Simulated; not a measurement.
Ligand exchange: Ti(CH3)4 + CBr3F → Ti(CH3)3F + C2H3Br3

Species: Ti(CH3)4, singlet; CBr3F `FC(Br)(Br)Br`, singlet; Ti(CH3)3F, singlet; C2H3Br3 (1,1,1-tribromoethane) `CC(Br)(Br)Br`, singlet. The partners trade CH3 for F: Ti–CH3 and C–F bonds give way to Ti–F and C–CH3.

Shapes, held fixed at every level: PBE0-D4/def2-TZVP. Programs: an electronic-structure code. Electronic energies: no zero-point or thermal term.

```
               level                   kind  ΔE (kJ/mol)  less CCSD(T)/def2-TZVPP
         HF/def2-SVP           Hartree–Fock       -312.9                    -10.4
       HF/def2-TZVPP           Hartree–Fock       -306.1                     -3.6
   PBE-D4/def2-TZVPP                    GGA       -281.7                    +20.8
r2SCAN-D4/def2-TZVPP               meta-GGA       -287.5                    +15.0
 BHLYP-D4/def2-TZVPP          global hybrid       -298.9                     +3.6
        MP2/def2-SVP    perturbation theory       -323.7                    -21.2
  CCSD(T)/def2-TZVPP  coupled cluster or CI       -302.5                      0.0
```

The highest level, CCSD(T)/def2-TZVPP, gives ΔE = -302.5 kJ/mol; the levels span -323.7 to -281.7. The column of differences is taken from that level and isn't an error. No measured value is set beside it here. Relativity is left out for Br. Outer-core shells of Br, Ti are correlated, in sets that cover them unevenly.

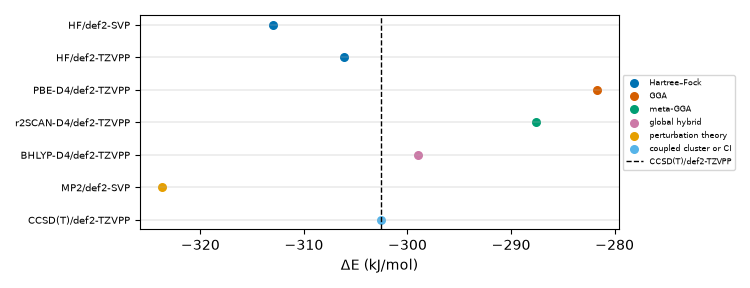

The values of the table, level by level.

Timing: 23 timed runs behind this (inputs of 5 to 17 atoms) took 1.9 s to 7.6 min of wall time each (median 14 s), on 2 to 8 threads of various AMD EPYC and Arm Neoverse processors, plus one NVIDIA H100 GPU for 8 of the runs. The hosts and some GPUs were shared with other jobs. The program was a development build.
